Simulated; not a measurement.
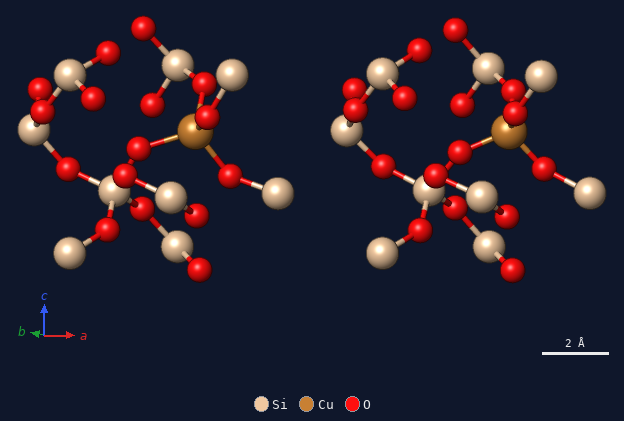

Two geometries of a defect cell of composition Si$_{23}$CuO$_{48}$ (cell charge +1), drawn at one scale. One is the start of a relaxation, the other its converged end. Style: ball-and-stick. Shown: the atoms within 4.2 Å of the atom that moves most (axes of the cell of the calculation, reduced to other axes (origin shifted)), from a free direction. Lengths and directions refer to the drawn axes.

Method: DFT, PBEsol, PAW, plane waves. Set-up: plane-wave cutoff 420 eV; k-point mesh 1 × 1 × 1; mesh shifted by (0.25, 0.25, 0.25); collinear spin; atoms relaxed in a fixed cell; force threshold 0.03 eV/Å; at most 80 steps.

Which one is relaxed?

Answer. The left one is the relaxed one. Over 6 geometry steps the energy falls by 2.921 eV per cell of the calculation. Largest force component: 5.7 eV/Å at the start, 0.025 eV/Å at the end. The atom that moves furthest is an O atom (0.31 Å along [−3 0 1]). Largest moves by element: O 0.31 Å, Si 0.14 Å, Cu 0.05 Å. The cell stays as it was. Near-neighbour distances that change, for instance: Cu–O 1.594 → 1.797 Å, Cu–O 1.627 → 1.805 Å, Cu–O 1.652 → 1.795 Å, O–Si 1.562 → 1.618 Å. Among the angles between lasting bonds that change: Si–O–Cu 146.0° → 131.5°, Si–O–Cu 142.7° → 131.8°, Si–O–Cu 144.7° → 134.0°. The run may lie on a higher electronic state than the lowest, so the end point isn't shown to be the ground-state structure.

Limits of the set-up: the cell is charged, on a uniform background, and energies carry no finite-size correction.

The PBEsol relaxation behind this (72 atoms in its input) took 9.9 s of wall time on one NVIDIA GB200 GPU, with 8 threads of Arm Neoverse V2. The command was `dft run in.yaml --threads 8 --pin off --max-ram 118750MiB --runs-dir r --events-out ev --progress --plain --backend cuda --devices 0, --max-vram 170GiB`. The host was shared, and the program was a development build.
